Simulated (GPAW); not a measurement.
## Property calculation, with input and output: GeHSF₂

GeHSF₂, multiplicity 2, computed with PBE/real-space grid, UKS, scalar-relativistic datasets (GPAW 26.7.0).

The geometry comes from this level: GFN2-xTB.

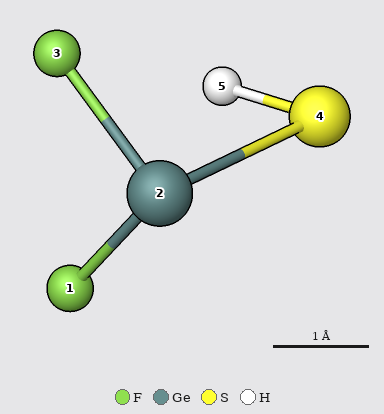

**Figure 1.** The structure (ball-and-stick view, seen at a tilt; atoms are numbered from 1 in the order of the input). Sticks mark near contacts. Bond lengths as drawn: F–Ge 1.84 Å, Ge–S 2.51 Å and H–S 1.33 Å.

## Input file (run.py)
```python
import numpy as np
from ase.io.zmatrix import parse_zmatrix
from ase.units import Debye
from gpaw import GPAW

# Geometry
zmat = """
F
Ge 1 r2
F 2 r3 1 a3
S 2 r4 1 a4 3 d4
H 4 r5 2 a5 1 d5
"""
values = dict(r2=1.836003, r3=1.836445, a3=94.10593, r4=2.512592, a4=94.40005, d4=-94.53832, r5=1.331104, a5=87.39502, d5=49.00253)
molecule = parse_zmatrix(zmat, defs=values)
molecule.center(vacuum=4.5)
molecule.set_initial_magnetic_moments([0.25, 0.25, 0.25, 0.25, 0.0])

# Ground state
calculator = GPAW(mode='fd',
                  symmetry='off',
                  maxiter=100,
                  xc='PBE',
                  h=0.2,
                  occupations={'name': 'fermi-dirac', 'width': 0.02, 'fixmagmom': True},
                  txt='-')
molecule.calc = calculator

energy = molecule.get_potential_energy()
print(f'Energy                  {energy:.5f} eV')
forces = molecule.get_forces()
print('Forces (eV/Ang)')
for symbol, f in zip(molecule.symbols, forces):
    print(f'{symbol:2} {f[0]:9.4f} {f[1]:9.4f} {f[2]:9.4f}')
dipole = molecule.get_dipole_moment() / Debye
print(f'Dipole = {np.linalg.norm(dipole):.3f} D')
```

Run on 1 thread of Arm Neoverse V2, 24 GiB of memory available, shared host.

Launch command:
```bash
python run.py > run.log
```

## Output
```
__  _  _
 | _ |_)|_||  |
 |__||  | ||/\| - 26.7.0

units:  Angstrom and eV
cores:  1
OpenMP: False

Versions:
  Python: 3.12.14
  ASE:    3.29.0
  Numpy:  2.5.5
  Scipy:  1.18.1
  Libxc:  7.0.0

        _gpaw.cpython-312-aarch64-linux-gnu.so

Input parameters:
  mode=FD(),
  h=0.2,
  maxiter=100,
  occupations=Occupations(name='fermi-dirac', width=0.02, fixmagmom=True),
  symmetry=Symmetry(point_group=False, time_reversal=False),
  xc=XC(name='PBE')

Diagonalizing LCAO Hamiltonian
Converting LCAO to fd mode
        .--------------------------.
       /|                          |
      / |                          |
     /  |                          |
    /   |                          |
   /    |                          |
  /     |                          |
 *      |                          |
 |      |            F             |
 |      |      F   Ge              |
 |      |                          |
 |      |                          |
 |      |         H                |
 |      |           S              |
 |      .--------------------------.
 |     /                          /
 |    /                          /
 |   /                          /
 |  /                          /
 | /                          /
 |/                          /
 *--------------------------*

Atoms  # Å, Bohr magnetons
|   | symbol |        x |        y |        z |    initial magnetic moments |
|---|--------|----------|----------|----------|-----------------------------|
| 0 |      F | 4.500000 | 4.698225 | 7.083327 | ( 0.0000,  0.0000,  0.2500) |
| 1 |     Ge | 6.336003 | 4.698225 | 7.083327 | ( 0.0000,  0.0000,  0.2500) |
| 2 |      F | 6.467494 | 6.529956 | 7.083327 | ( 0.0000,  0.0000,  0.2500) |
| 3 |      S | 6.528769 | 4.500000 | 4.585995 | ( 0.0000,  0.0000,  0.2500) |
| 4 |      H | 5.654362 | 5.499928 | 4.500000 | ( 0.0000,  0.0000,  0.0000) |

Unit cell  # Å
| periodic |         x |         y |         z |   lengths |    angles |
|----------|-----------|-----------|-----------|-----------|-----------|
|       no | 11.028769 |  0.000000 |  0.000000 | 11.028769 | 90.000000 |
|       no |  0.000000 | 11.029956 |  0.000000 | 11.029956 | 90.000000 |
|       no |  0.000000 |  0.000000 | 11.583327 | 11.583327 | 90.000000 |

Number of symmetries: 1
Symmetry operations  # r_c * U_cc + t_c -> r_c
|   | kind |            matrix            |
|---|------|------------------------------|
| 0 |  E   |  1, 0, 0,  0, 1, 0,  0, 0, 1 |

BZ-sampling:
  Number of BZ points: 1
  Number of IBZ points: 1

  Monkhorst-Pack size: [1, 1, 1]
  Monkhorst-Pack shift: [0, 0, 0]

K-points  # in reciprocal-cell coordinates
|   |                                coordinates |     weight |
|---|--------------------------------------------|------------|
| 0 | (  0.00000000,   0.00000000,   0.00000000) | 1.00000000 |

Uniform wave function grid shape: (np.int64(55), np.int64(55), np.int64(55))
Spin-components: 2 (collinear spins)
Bands:           17
Projectors:      23
Spin-degeneracy: 1
Datatype:        float64

  Storage: CPU
  Wave functions: 45_254_000 bytes (45_254_000 per core)

Parallelization:
  kpt:    1
  domain: 1
  band:   1

Density:
  Valence electrons: 25.0
  Components: 2
  Grid points: [56 56 56]
  Charge: 0.0  # |e|

Potential:
  Grid points: [56 56 56]

species:
  F:
    name:    Fluorine
    Z:       9.0
    valence: 7
    core:    2
    charge:  0.0  # [|e|]
    file:    F.PBE.gz
    compensation charges:
      type: gauss
      rc: 0.20  # [Å]
      lmax: 2
    cutoffs:
      filter: 1.14  # [Å]
      core: 0.74  # [Å]
    projectors
    | kind |    occ | energy [eV] | rcut [Å] |
    |------|--------|-------------|----------|
    |   2s |  2.000 |     -29.898 |    0.635 |
    |   2p |  5.000 |     -11.110 |    0.635 |
    |    s |        |      -2.687 |    0.635 |
    |    p |        |      16.102 |    0.635 |
    |    d |        |       0.000 |    0.635 |

    Using partial waves for F as LCAO basis

  Ge:
    name:    Germanium
    Z:       32.0
    valence: 4
    core:    28
    charge:  0.0  # [|e|]
    file:    Ge.PBE.gz
    compensation charges:
      type: gauss
      rc: 0.32  # [Å]
      lmax: 2
    cutoffs:
      filter: 1.77  # [Å]
      core: 3.42  # [Å]
    projectors
    | kind |    occ | energy [eV] | rcut [Å] |
    |------|--------|-------------|----------|
    |   4s |  2.000 |     -11.726 |    1.005 |
    |   4p |  2.000 |      -3.896 |    1.005 |
    |    s |        |      15.485 |    1.005 |
    |    p |        |      23.315 |    1.005 |
    |    d |        |       0.000 |    1.005 |

    Using partial waves for Ge as LCAO basis

  S:
    name:    Sulfur
    Z:       16.0
    valence: 6
    core:    10
    charge:  0.0  # [|e|]
    file:    S.PBE.gz
    compensation charges:
      type: gauss
      rc: 0.24  # [Å]
      lmax: 2
    cutoffs:
      filter: 1.77  # [Å]
      core: 1.66  # [Å]
    projectors
    | kind |    occ | energy [eV] | rcut [Å] |
    |------|--------|-------------|----------|
    |   3s |  2.000 |     -17.254 |    0.974 |
    |   3p |  4.000 |      -7.008 |    0.979 |
    |    s |        |       9.957 |    0.974 |
    |    p |        |      20.203 |    0.979 |
    |    d |        |       0.000 |    0.900 |

    Using partial waves for S as LCAO basis

  H:
    name:    Hydrogen
    Z:       1.0
    valence: 1
    core:    0
    charge:  0.0  # [|e|]
    file:    H.PBE.gz
    compensation charges:
      type: gauss
      rc: 0.15  # [Å]
      lmax: 2
    cutoffs:
      filter: 0.85  # [Å]
      core: 0.53  # [Å]
    projectors
    | kind |    occ | energy [eV] | rcut [Å] |
    |------|--------|-------------|----------|
    |   1s |  1.000 |      -6.494 |    0.476 |
    |    s |        |      20.717 |    0.476 |
    |    p |        |       0.000 |    0.476 |

    Using partial waves for H as LCAO basis

Reference energy: -73395.909483  # eV

eigensolver:
  PPCG
  Converge bands: occupied
  niter=2

density mixing:
  MSR1-Mixer
  Pratt-step length: 0.05
  Maximum mixing coefficient: 0.75
  Old densities: 10
  SVD Regularization: 0.005
  Good broyden scale: 1.0
  Trust region scale: 1.0
  Backstep threshold: 4.0
  History deletion threshold: 6.0
  Fourier metric: weight=20.0, sigma=0.015

occupation numbers:
  Fixed magnetic moment: 1.000
  Fermi-Dirac:
    width: 0.0200  # eV

FastPoissonSolver using
    Stencil: 6*3+1=19 point O(h^6) finite-difference Laplacian
    FFT axes: []
    FST axes: [np.int64(0), np.int64(1), np.int64(2)]

xc functional:
  name: PBE with 2 nearest neighbor stencil
interpolation: tri-quintic # 5. degree polynomial

Initialization done in: 1.388 s

convergence criteria:
- Maximum [total energy] change in last 3 cyles: 0.0005 eV / valence electron
- Maximum integral of absolute [dens]ity change: 0.0001 electrons / valence electron
- Maximum integral of absolute [eigenst]ate change: 4e-08 eV^2 / valence electron
maximum number of iterations: 100

SCF iterations
|iter     |     time |      energy | eigst |  dens |  magmom |
|---------|----------|-------------|-------|-------|---------|
|iter:   1| 00:00:03 |  -22.778222 | +0.64 |       |  +0.9961|
|iter:   2| 00:00:04 |  -22.236004 | -0.38 | -0.75 |  +0.9963|
|iter:   3| 00:00:06 |  -20.691965 | +0.20 | -0.79 |  +0.9981|
|iter:   4| 00:00:08 |  -20.738856 | -0.89 | -1.18 |  +0.9988|
|iter:   5| 00:00:09 |  -20.713166 | -1.43 | -1.28 |  +0.9993|
|iter:   6| 00:00:11 |  -20.713738 | -1.39 | -1.17 |  +0.9999|
|iter:   7| 00:00:12 |  -20.702850c| -2.55 | -1.54 |  +0.9999|
|iter:   8| 00:00:14 |  -20.696500 | -2.63 | -1.63 |  +1.0000|
|iter:   9| 00:00:16 |  -20.696029c| -2.21 | -1.89 |  +1.0000|
|iter:  10| 00:00:17 |  -20.697739c| -3.07 | -2.47 |  +1.0000|
|iter:  11| 00:00:19 |  -20.699054c| -3.29 | -2.65 |  +1.0000|
|iter:  12| 00:00:21 |  -20.699572c| -2.96 | -2.74 |  +1.0000|
|iter:  13| 00:00:22 |  -20.699951c| -3.44 | -2.88 |  +1.0000|
|iter:  14| 00:00:24 |  -20.700401c| -3.23 | -2.64 |  +1.0000|
|iter:  15| 00:00:26 |  -20.700931c| -3.11 | -2.69 |  +1.0000|
|iter:  16| 00:00:28 |  -20.700613c| -3.58 | -3.15 |  +1.0000|
|iter:  17| 00:00:29 |  -20.701207c| -3.16 | -3.01 |  +1.0000|
|iter:  18| 00:00:31 |  -20.700757c| -2.80 | -3.00 |  +1.0000|
|iter:  19| 00:00:33 |  -20.701050c| -3.47 | -3.15 |  +1.0000|
|iter:  20| 00:00:34 |  -20.701020c| -4.84 | -3.85 |  +1.0000|
|iter:  21| 00:00:36 |  -20.701071c| -5.15 | -3.77 |  +1.0000|
|iter:  22| 00:00:38 |  -20.701056c| -5.53 | -4.21c|  +1.0000|
|iter:  23| 00:00:40 |  -20.701066c| -6.32 | -4.64c|  +1.0000|
|iter:  24| 00:00:41 |  -20.701065c| -7.10 | -5.02c|  +1.0000|
|iter:  25| 00:00:42 |  -20.701065c| -8.02c| -5.37c|  +1.0000|

Converged in 25 steps
SCF loop duration: 40.549 s (1.622 s/step)
Energy contributions relative to reference atoms: (reference = -73395.909483)

Energy contributions:
  Kinetic:          18.904390
  Coulomb:         -22.673433
  Zero:              0.963948
  External:          0.000000
  Xc:              -17.894188
  Entropy:          -0.003564
  Spinorbit:         0.000000
  ----------------------------
  Free energy:     -20.702847
  Extrapolated:    -20.701065

dipole moment: (0.346130, -0.396818, 0.001655)  # |e|*Ang

Total magnetic moment: (0.000000, 0.000000, 1.000000)

Local magnetic moments
|        x |        y |         z |
|----------|----------|-----------|
| 0.000000 | 0.000000 |  0.063269 |  # F    0
| 0.000000 | 0.000000 |  0.122955 |  # Ge   1
| 0.000000 | 0.000000 |  0.061958 |  # F    2
| 0.000000 | 0.000000 |  0.260340 |  # S    3
| 0.000000 | 0.000000 | -0.002834 |  # H    4

Fermi levels: -4.180, -6.690
Eigenvalues  # (at kpt = [0.000, 0.000, 0.000])
| band index |      eig [eV] | occ [0-1] |      eig [eV] | occ [0-1] |
|------------|---------------|-----------|---------------|-----------|
|          0 |       -28.671 |     1.000 |       -28.535 |     1.000 |
|        ... |               |           |               |           |
|          5 |       -10.790 |     1.000 |       -10.628 |     1.000 |
|          6 |       -10.157 |     1.000 |        -9.909 |     1.000 |
|          7 |        -9.833 |     1.000 |        -9.691 |     1.000 |
|          8 |        -9.366 |     1.000 |        -9.201 |     1.000 |
|          9 |        -8.930 |     1.000 |        -8.866 |     1.000 |
|         10 |        -8.871 |     1.000 |        -8.536 |     1.000 |
|         11 |        -7.486 |     1.000 |        -6.771 |     0.982 |
|         12 |        -6.991 |     1.000 |        -6.610 |     0.018 |
|         13 |        -2.230 |     0.000 |        -1.777 |     0.000 |
|         14 |        -1.650 |     0.000 |        -1.346 |     0.000 |
|         15 |        -1.303 |     0.000 |        -1.081 |     0.000 |
|         16 |        -0.642 |     0.000 |        -0.488 |     0.000 |

Gap: 4.380 eV
Transition (v -> c):
  (s=1, k=0, n=12, [0.00, 0.00, 0.00]) -> (s=0, k=0, n=13, [0.00, 0.00, 0.00])
No difference between direct/indirect transitions
vacuum-level: 0.000  # V
Energy                  -20.70106 eV

Forces  # eV/Ang
|        x |        y |        z |
|----------|----------|----------|
|  0.84481 | -0.55273 |  0.54812 |  # F    0
| -1.47047 |  1.48565 | -1.29713 |  # Ge   1
| -0.10758 | -0.84482 |  0.41709 |  # F    2
|  0.61976 | -0.67317 |  0.74198 |  # S    3
| -0.41460 |  0.55057 |  0.00539 |  # H    4

Force computation time: 0.077  # s
Forces (eV/Ang)
F     0.8448   -0.5527    0.5481
Ge   -1.4705    1.4857   -1.2971
F    -0.1076   -0.8448    0.4171
S     0.6198   -0.6732    0.7420
H    -0.4146    0.5506    0.0054
Dipole = 2.529 D
```

## Key numbers

| quantity | value |
| --- | --- |
| outcome | converged |
| energy relative to the program's reference atoms | −20.7011 eV |
| largest force | 2.460 eV/Å |
| dipole moment | 2.53 D |
| wall time | 42 s |
| peak memory | 0.65 GiB |
